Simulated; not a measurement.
**Geometry relaxation of HfN₂H₆Cl₂**

System: HfN₂H₆Cl₂.
Method: RHF/def2-SVP.

The input holds or restrains some coordinates. It belongs to a series of runs on one base structure; here: pulled along the bonds that form and break, towards end A.

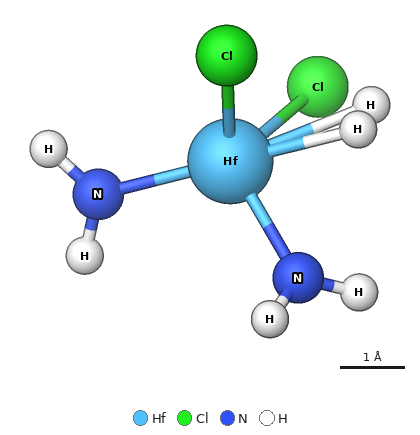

**Figure 1.** The starting structure (ball-and-stick view, seen at a tilt). Sticks mark near contacts. Bond lengths as drawn: Cl–Hf 2.52 to 2.87 Å, Hf–N 2.21 Å, H–Hf 2.15 to 2.41 Å and H–N 1.06 Å.

**Summary**

```json
{"quantity": "outcome", "value": "converged under the restraints of the input"}
{"quantity": "total energy", "value": "−29353.2012 eV"}
{"quantity": "mean-field energy", "value": "−29353.2012 eV"}
{"quantity": "largest force (length of the vector) at the end, held atoms and coordinates included", "value": "1.590 eV/Å"}
{"quantity": "hardware", "value": "2 threads of AMD EPYC (Zen 3), 32 GiB of memory available, shared host"}
{"quantity": "wall time", "value": "19 s (CPU time 36 s)"}
{"quantity": "peak memory", "value": "0.31 GiB"}
```

**Input**
```yaml
crystal:
  periodic: [false, false, false]
  atoms:
    - { symbol: Hf, position_ang: [0.0, 0.0, 0.0] }
    - { symbol: Cl, position_ang: [0.0, 0.0, 2.87] }
    - { symbol: "N", position_ang: [2.084, 0.0, -0.7359] }
    - { symbol: H, position_ang: [2.5823, -0.918, -0.9166] }
    - { symbol: H, position_ang: [2.5853, 0.918, -0.9082] }
    - { symbol: Cl, position_ang: [-1.1869, 2.0563, -0.8392] }
    - { symbol: "N", position_ang: [-1.0409, -1.8034, -0.7359] }
    - { symbol: H, position_ang: [-1.5759, -2.4197, -0.0595] }
    - { symbol: H, position_ang: [-1.0055, -2.0526, -1.7656] }
    - { symbol: H, position_ang: [-2.0403, 0.0065, 0.6779] }
    - { symbol: H, position_ang: [-1.6936, 0.0054, 1.7104] }
basis:
  gaussian: { orbitals: def2-SVP }
hamiltonian:
  xc: hf
relax:
  f_tol: 0.15
  max_steps: 25
  restrain:
    - { distance: [0, 9], at: 3.05, k: 30.0 }
    - { distance: [10, 1], at: 2.57, k: 30.0 }
    - { distance: [0, 1], at: 2.52, k: 30.0 }
    - { distance: [10, 9], at: 0.66, k: 30.0 }
output:
  orbitals: {}
```

Run as:
```bash
dft run input.yaml --threads 2 --pin off --max-ram 3072MiB --backend cpu --events-out ev --progress --plain --runs-dir out
```

**What the program printed**
```
The last accepted step is kept in [file] (removed where the run ends without a failure and the disk answers)
Engine: dft, x86_64-unknown-linux-gnu
Functional definition: HF
  exchange = exact_x
  correlation = 0
1341 factors; integrals over basis functions are off by at most 5.4e-4 eV
mean field evaluation 1: about -29342.6401 eV, gradient 5.2e1 eV
mean field evaluation 2: about -29342.7545 eV, gradient 5.2e1 eV
mean field evaluation 4: about -29349.4669 eV, gradient 3.6e0 eV
mean field evaluation 8: about -29349.5421 eV, gradient 2.3e-1 eV
mean field -29349.54248996 eV, -1078.5757926717 hartree, gradient 1.8e-5 eV, S^2 0.000000; 0 other end points of the search recorded, 0 dependent functions left out
the calculation of the forces begins
reference -29349.54248996 eV, -1078.5757926717 hartree; 33, 33 occupied and 93, 93 virtual orbitals, 1341 factors
relax step   1: F+E_penalty+E_count = -29349.54248996 eV  Δ(F+E_penalty+E_count) = +0.000e0 eV  max|allowed force component| = 4.546e0 eV/Å  E_restraint = 20.76688292 eV  max|allowed force component, restraints' pulls added| = 2.573e1 eV/Å  Δτ_max = 0.0000 Å  (38 SCF iters, accepted)
  distance Hf 0 - H 9 = 2.1500 Å
  distance H 10 - Cl 1 = 2.0526 Å
  distance Hf 0 - Cl 1 = 2.8700 Å
  distance H 10 - H 9 = 1.0892 Å
these checks for a lower state are left out or cut short: starts, cluster_reference, orbital_swaps, neighbouring_geometries, increment
1341 factors; integrals over basis functions are off by at most 5.9e-4 eV
mean field evaluation 16: about -29349.9757 eV, gradient 1.8e2 eV
mean field -29350.93861984 eV, -1078.6270994984 hartree, gradient 9.9e-6 eV, S^2 0.000000; 0 other end points of the search recorded, 0 dependent functions left out
the calculation of the forces begins
reference -29350.93861984 eV, -1078.6270994984 hartree; 33, 33 occupied and 93, 93 virtual orbitals, 1341 factors
relax step   2: F+E_penalty+E_count = -29350.93861984 eV  Δ(F+E_penalty+E_count) = -1.396e0 eV  max|allowed force component| = 2.734e0 eV/Å  E_restraint = 8.61992036 eV  max|allowed force component, restraints' pulls added| = 1.403e1 eV/Å  Δτ_max = 0.1949 Å  (43 SCF iters, accepted)
  distance Hf 0 - H 9 = 2.4535 Å
  distance H 10 - Cl 1 = 2.2459 Å
  distance Hf 0 - Cl 1 = 2.7959 Å
  distance H 10 - H 9 = 0.8542 Å
these checks for a lower state are left out or cut short: starts, cluster_reference, orbital_swaps, neighbouring_geometries, increment
1341 factors; integrals over basis functions are off by at most 6.7e-4 eV
mean field evaluation 32: about -29351.6999 eV, gradient 1.4e-5 eV
mean field -29351.69994369 eV, -1078.6550776339 hartree, gradient 9.1e-6 eV, S^2 0.000000; 0 other end points of the search recorded, 0 dependent functions left out
the calculation of the forces begins
reference -29351.69994369 eV, -1078.6550776339 hartree; 33, 33 occupied and 93, 93 virtual orbitals, 1341 factors
relax step   3: F+E_penalty+E_count = -29351.69994369 eV  Δ(F+E_penalty+E_count) = -7.613e-1 eV  max|allowed force component| = 4.937e0 eV/Å  E_restraint = 1.89402309 eV  max|allowed force component, restraints' pulls added| = 9.488e0 eV/Å  Δτ_max = 0.1947 Å  (43 SCF iters, accepted)
  distance Hf 0 - H 9 = 2.7358 Å
  distance H 10 - Cl 1 = 2.4687 Å
  distance Hf 0 - Cl 1 = 2.6452 Å
  distance H 10 - H 9 = 0.7005 Å
these checks for a lower state are left out or cut short: starts, cluster_reference, orbital_swaps, neighbouring_geometries, increment
1341 factors; integrals over basis functions are off by at most 7.9e-4 eV
mean field -29352.51748201 eV, -1078.6851216130 hartree, gradient 6.7e-5 eV, S^2 0.000000; 0 other end points of the search recorded, 0 dependent functions left out
the calculation of the forces begins
reference -29352.51748201 eV, -1078.6851216130 hartree; 33, 33 occupied and 93, 93 virtual orbitals, 1341 factors
relax step   4: F+E_penalty+E_count = -29352.51748201 eV  Δ(F+E_penalty+E_count) = -8.175e-1 eV  max|allowed force component| = 3.605e0 eV/Å  E_restraint = 0.27139052 eV  max|allowed force component, restraints' pulls added| = 4.588e0 eV/Å  Δτ_max = 0.1949 Å  (35 SCF iters, accepted)
  distance Hf 0 - H 9 = 2.9225 Å
  distance H 10 - Cl 1 = 2.5489 Å
  distance Hf 0 - Cl 1 = 2.5367 Å
  distance H 10 - H 9 = 0.6932 Å
these checks for a lower state are left out or cut short: starts, cluster_reference, orbital_swaps, neighbouring_geometries, increment
1341 factors; integrals over basis functions are off by at most 8.3e-4 eV
mean field -29353.09623308 eV, -1078.7063903225 hartree, gradient 2.2e-5 eV, S^2 0.000000; 0 other end points of the search recorded, 0 dependent functions left out
the calculation of the forces begins
reference -29353.09623308 eV, -1078.7063903225 hartree; 33, 33 occupied and 93, 93 virtual orbitals, 1341 factors
relax step   5: F+E_penalty+E_count = -29353.09623308 eV  Δ(F+E_penalty+E_count) = -5.788e-1 eV  max|allowed force component| = 1.231e0 eV/Å  E_restraint = 0.07142098 eV  max|allowed force component, restraints' pulls added| = 1.200e0 eV/Å  Δτ_max = 0.1944 Å  (42 SCF iters, accepted)
  distance Hf 0 - H 9 = 3.0641 Å
  distance H 10 - Cl 1 = 2.5944 Å
  distance Hf 0 - Cl 1 = 2.4805 Å
  distance H 10 - H 9 = 0.7091 Å
these checks for a lower state are left out or cut short: starts, cluster_reference, orbital_swaps, neighbouring_geometries, increment
1341 factors; integrals over basis functions are off by at most 8.1e-4 eV
mean field -29353.18609671 eV, -1078.7096927498 hartree, gradient 2.5e-5 eV, S^2 0.000000; 0 other end points of the search recorded, 0 dependent functions left out
the calculation of the forces begins
reference -29353.18609671 eV, -1078.7096927498 hartree; 33, 33 occupied and 93, 93 virtual orbitals, 1341 factors
relax step   6: F+E_penalty+E_count = -29353.18609671 eV  Δ(F+E_penalty+E_count) = -8.986e-2 eV  max|allowed force component| = 1.155e0 eV/Å  E_restraint = 0.05991682 eV  max|allowed force component, restraints' pulls added| = 3.823e-1 eV/Å  Δτ_max = 0.2000 Å  (36 SCF iters, accepted)
  distance Hf 0 - H 9 = 3.0531 Å
  distance H 10 - Cl 1 = 2.5839 Å
  distance Hf 0 - Cl 1 = 2.4858 Å
  distance H 10 - H 9 = 0.7112 Å
these checks for a lower state are left out or cut short: starts, cluster_reference, orbital_swaps, neighbouring_geometries, increment
1341 factors; integrals over basis functions are off by at most 8.1e-4 eV
mean field evaluation 64: about -29353.1977 eV, gradient 9.3e-1 eV
mean field -29353.20117289 eV, -1078.7102467892 hartree, gradient 2.2e-5 eV, S^2 0.000000; 0 other end points of the search recorded, 0 dependent functions left out
the calculation of the forces begins
reference -29353.20117289 eV, -1078.7102467892 hartree; 33, 33 occupied and 93, 93 virtual orbitals, 1341 factors
relax step   7: F+E_penalty+E_count = -29353.20117289 eV  Δ(F+E_penalty+E_count) = -1.508e-2 eV  max|allowed force component| = 1.170e0 eV/Å  E_restraint = 0.05667533 eV  max|allowed force component, restraints' pulls added| = 1.240e-1 eV/Å  Δτ_max = 0.1454 Å  (36 SCF iters, accepted)
```

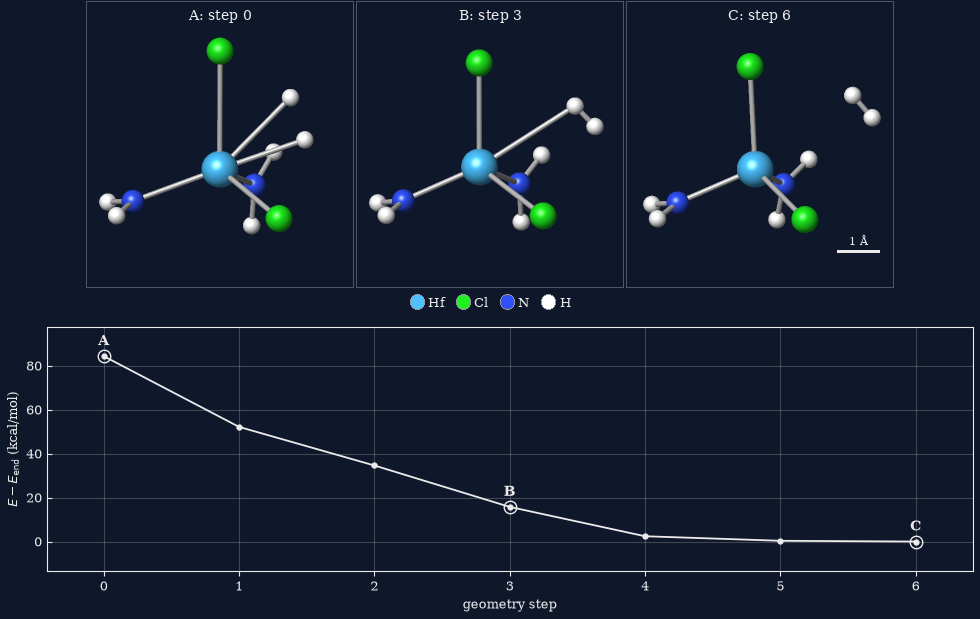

**Figure 2.** Frames of the restrained relaxation (ball-and-stick view, seen at an oblique angle) above the curves, on which the letters mark them (the first geometry is step 0 here and step 1 in the log).

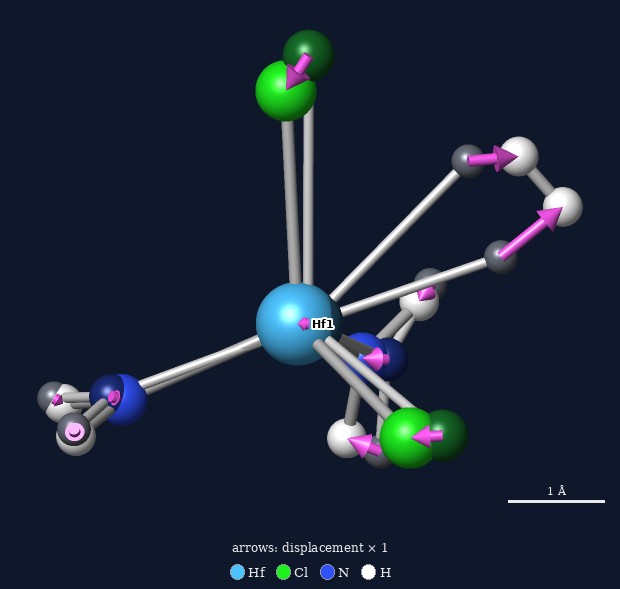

**Figure 3.** Start (faint) and end (solid) with the displacements as pink arrows, at true length (ball-and-stick view, seen at an oblique angle). The two geometries are laid on each other by the best rigid fit. The energy falls by 84.4 kcal/mol in 6 geometry steps. The largest force component goes from 4.5 to 1.2 eV/Å. H10 moves most after the best rigid fit: 0.84 Å. Largest moves by element: H 0.84 Å, Cl 0.45 Å, N 0.30 Å, Hf 0.11 Å. Distances before and after: Hf1–H10 2.150 → 3.052 Å, Hf1–H11 2.407 → 2.918 Å, Hf1–Cl2 2.870 → 2.489 Å, H10–H11 1.089 → 0.712 Å. New bonds form: H10–H11 (1.09 → 0.71 Å). Bonds break: Hf1–H10 (2.15 → 3.05 Å). Among the angles that change: H4–N3–H5 120.0° → 108.4°, Hf1–N3–H5 120.0° → 126.3°, N3–Hf1–N7 109.5° → 103.8°. (Atoms are counted from 1 in the order of the input.)

```
  distance Hf 0 - H 9 = 3.0523 Å
  distance H 10 - Cl 1 = 2.5796 Å
  distance Hf 0 - Cl 1 = 2.4889 Å
  distance H 10 - H 9 = 0.7121 Å
1341 factors; integrals over basis functions are off by at most 8.1e-4 eV
mean field -29353.20117289 eV, -1078.7102467892 hartree, gradient 2.2e-5 eV, S^2 0.000000; 1 other end points of the search recorded, 0 dependent functions left out
the calculation of the forces begins
reference -29353.20117289 eV, -1078.7102467892 hartree; 33, 33 occupied and 93, 93 virtual orbitals, 1341 factors
Total energy: -29353.20117289 eV, -1078.7102467892 hartree
Atom 0 at     0.112832     0.009782     0.007552 Å, force     0.060843     0.104585     0.918466 eV/Å
Atom 1 at     0.218488    -0.041730     2.493701 Å, force     0.222766    -0.002492    -0.828782 eV/Å
Atom 2 at     1.971407    -0.056853    -0.772233 Å, force     0.060726     0.002296    -0.049581 eV/Å
Atom 3 at     2.494126    -0.896660    -0.953680 Å, force     0.006733    -0.022869    -0.002309 eV/Å
Atom 4 at     2.551082     0.734153    -0.999211 Å, force    -0.022962     0.001826    -0.002310 eV/Å
Atom 5 at    -0.839392     2.037594    -0.867887 Å, force     0.021113    -0.022499     0.024339 eV/Å
Atom 6 at    -0.766526    -1.672476    -0.695580 Å, force    -0.053252    -0.089331    -0.004750 eV/Å
Atom 7 at    -1.440288    -2.239711    -0.207563 Å, force     0.007084     0.014143    -0.008237 eV/Å
Atom 8 at    -0.645605    -2.054664    -1.618876 Å, force     0.035607     0.010056     0.019022 eV/Å
Atom 9 at    -2.703294     0.013624     1.184696 Å, force    -1.070812     0.110163    -1.169806 eV/Å
Atom 10 at    -2.244329    -0.040559     1.726479 Å, force     0.732153    -0.105878     1.103948 eV/Å
Dipole moment:     0.193035    -0.582759    -0.512267 e Å
```

**Trajectory as extended XYZ (Å, eV, eV/Å), 7 frames, from step=1 to step=7**
```
11
Properties=species:S:1:pos:R:3:forces:R:3 step=1 energy=-29349.54249
Hf    0.0000    0.0000    0.0000    0.1033  -1.2122   0.0297
Cl    0.0000    0.0000    2.8700    0.4238  -0.0322  -2.2235
N     2.0840    0.0000   -0.7359   -2.0953  -0.0066   0.6239
H     2.5823   -0.9180   -0.9166   -0.4614   2.5295   0.1792
H     2.5853    0.9180   -0.9082   -0.4425  -2.5176   0.1662
Cl   -1.1869    2.0563   -0.8392    1.1794  -1.2224   0.3010
N    -1.0409   -1.8034   -0.7359    1.4355   1.6450   0.4856
H    -1.5759   -2.4197   -0.0595    0.9722   1.0156  -2.1712
H    -1.0055   -2.0526   -1.7656   -0.4509  -0.1275   2.5196
H    -2.0403    0.0065    0.6779    0.6282  -0.0783   4.5462
H    -1.6936    0.0054    1.7104   -1.2922   0.0067  -4.4568
11
Properties=species:S:1:pos:R:3:forces:R:3 step=2 energy=-29350.93862
Hf    0.1443   -0.0115    0.0260   -2.7182  -1.0042   0.4840
Cl    0.0769   -0.0006    2.8211    0.8203  -0.0532  -2.4158
N     2.0723   -0.0001   -0.7324   -0.6668  -0.0450   0.2901
H     2.5792   -0.8997   -0.9154   -0.3343   2.0309   0.0859
H     2.5822    0.8997   -0.9070   -0.3374  -2.0245   0.0949
Cl   -1.1734    2.0417   -0.8349    1.5221  -1.5381   0.5285
N    -1.0255   -1.7861   -0.7294    1.7560   1.6425   0.6781
H    -1.5676   -2.4103   -0.0761    0.9535   1.0279  -1.8158
H    -1.0082   -2.0528   -1.7463   -0.3265   0.0136   2.1822
H    -2.1788    0.0064    0.8150    1.0029  -0.0398   2.6218
H    -1.7928    0.0057    1.5769   -1.6716  -0.0100  -2.7338
11
Properties=species:S:1:pos:R:3:forces:R:3 step=3 energy=-29351.69994
Hf    0.2539   -0.0331    0.0611   -4.9370  -0.7345   0.6464
Cl    0.1935   -0.0042    2.7055    0.6744  -0.0846  -2.1582
N     2.0714   -0.0017   -0.7272    0.6921  -0.0325  -0.1582
H     2.5805   -0.8722   -0.9184    0.0284   1.1406  -0.0859
H     2.5821    0.8717   -0.9087   -0.0206  -1.1774  -0.0400
Cl   -1.1296    1.9990   -0.8175    1.6094  -1.5087   0.6175
N    -0.9794   -1.7533   -0.7109    1.6457   1.2146   0.7231
H    -1.5458   -2.3842   -0.1041    0.8563   0.9807  -1.1636
H    -1.0095   -2.0454   -1.7070   -0.0357   0.2436   1.5622
H    -2.3440    0.0105    0.9179   -1.1954  -0.0074  -1.6639
H    -1.9646    0.0054    1.5067    0.6824  -0.0345   1.7208
11
Properties=species:S:1:pos:R:3:forces:R:3 step=4 energy=-29352.51748
Hf    0.2418   -0.0578    0.0503   -3.6054  -0.3427   0.4136
Cl    0.2595   -0.0126    2.5865    0.4257  -0.1128  -1.4424
N     2.0746   -0.0067   -0.7229    0.3620  -0.0628  -0.1480
H     2.5911   -0.8561   -0.9261    0.1872   0.6363  -0.1242
H     2.5860    0.8514   -0.9114    0.1081  -0.6898  -0.0550
Cl   -1.0589    1.9413   -0.7940    1.1689  -1.0440   0.4105
N    -0.9120   -1.7281   -0.6886    0.9354   0.5788   0.4394
H    -1.5148   -2.3415   -0.1171    0.7121   0.7830  -0.6746
H    -0.9912   -2.0210   -1.6716    0.1503   0.2928   1.0370
H    -2.5227    0.0200    0.9951   -1.6558   0.0374  -1.7282
H    -2.0448    0.0037    1.4970    1.2114  -0.0762   1.8720
11
Properties=species:S:1:pos:R:3:forces:R:3 step=5 energy=-29353.09623
Hf    0.1765   -0.0650    0.0001   -0.7526   0.1383   0.8935
Cl    0.2860   -0.0496    2.4782    0.2086  -0.0921  -0.8055
N     2.0416   -0.0154   -0.7546   -0.0089  -0.0952  -0.0204
H     2.5859   -0.8444   -0.9316    0.1823   0.2411  -0.1243
H     2.5822    0.8249   -0.8995    0.0850  -0.3032  -0.0689
Cl   -0.9453    1.9074   -0.8013    0.2236   0.0009  -0.0487
N    -0.8229   -1.7133   -0.6783   -0.2753  -0.5188  -0.1368
H    -1.4600   -2.2952   -0.1302    0.4970   0.4508  -0.2791
H    -0.9168   -2.0180   -1.6452    0.2102   0.2012   0.4880
H    -2.6797    0.0603    1.1025   -1.2310   0.1155  -1.0562
H    -2.1390    0.0009    1.5573    0.8611  -0.1386   1.1582
11
Properties=species:S:1:pos:R:3:forces:R:3 step=6 energy=-29353.18610
Hf    0.1254    0.0001   -0.0048    0.0281  -0.4165   0.8852
Cl    0.2425   -0.0782    2.4771    0.1906   0.0529  -0.8166
N     2.0019   -0.0414   -0.7558   -0.0791  -0.0528  -0.0562
H     2.5060   -0.8638   -1.0477   -0.0116   0.1136   0.0384
H     2.5940    0.7662   -0.8641    0.0293  -0.0695  -0.0441
Cl   -0.9013    1.9732   -0.8891   -0.0033   0.1651  -0.0333
N    -0.7744   -1.6978   -0.6808   -0.0148   0.0318  -0.0864
H    -1.4499   -2.2500   -0.1728    0.1329   0.0820  -0.0176
H    -0.7246   -2.0669   -1.6197    0.0676   0.0922   0.1611
H    -2.6937    0.0617    1.1659   -1.1091   0.1542  -1.1545
H    -2.2175   -0.0107    1.6892    0.7694  -0.1529   1.1239
11
Properties=species:S:1:pos:R:3:forces:R:3 step=7 energy=-29353.20117
Hf    0.1128    0.0098    0.0076    0.0608   0.1046   0.9185
Cl    0.2185   -0.0417    2.4937    0.2228  -0.0025  -0.8288
N     1.9714   -0.0569   -0.7722    0.0607   0.0023  -0.0496
H     2.4941   -0.8967   -0.9537    0.0067  -0.0229  -0.0023
H     2.5511    0.7342   -0.9992   -0.0230   0.0018  -0.0023
Cl   -0.8394    2.0376   -0.8679    0.0211  -0.0225   0.0243
N    -0.7665   -1.6725   -0.6956   -0.0533  -0.0893  -0.0047
H    -1.4403   -2.2397   -0.2076    0.0071   0.0141  -0.0082
H    -0.6456   -2.0547   -1.6189    0.0356   0.0101   0.0190
H    -2.7033    0.0136    1.1847   -1.0708   0.1102  -1.1698
H    -2.2443   -0.0406    1.7265    0.7322  -0.1059   1.1039
```

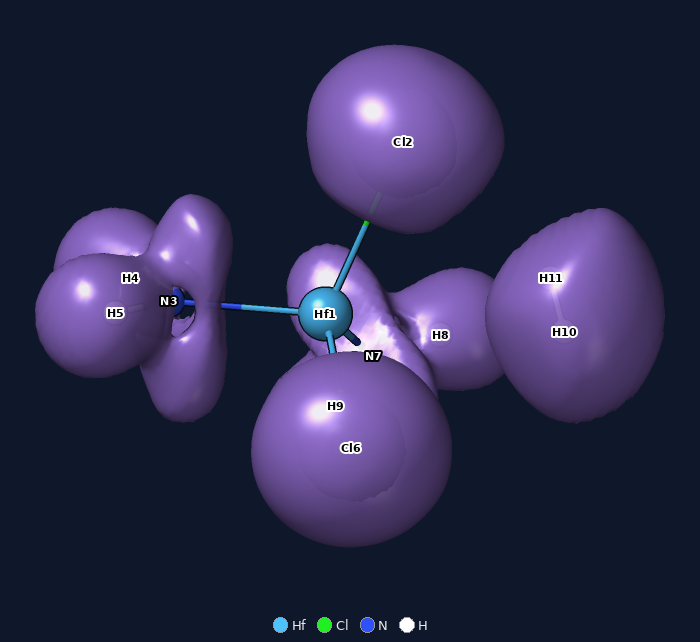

**Figure 4.** Isosurface of the ELF at 0.75 (purple), seen from the side. Core shells and regions of very low density are left out. Hf–N (2.02 Å): the ELF peaks at about 0.90 in the valence shell of N, 0.6 Å from its nucleus, and is about 0.30 at the midpoint.

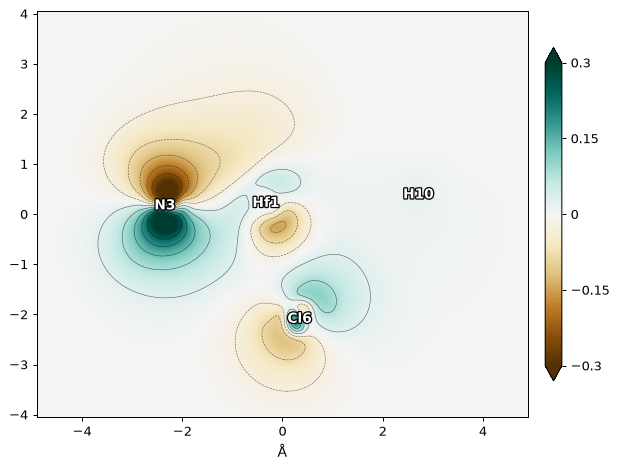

**Figure 5.** The HOMO on the plane of atoms N3, Hf1 and Cl6 (values in Å⁻³ᐟ²; the overall sign is arbitrary). Its energy is −11.22 eV.
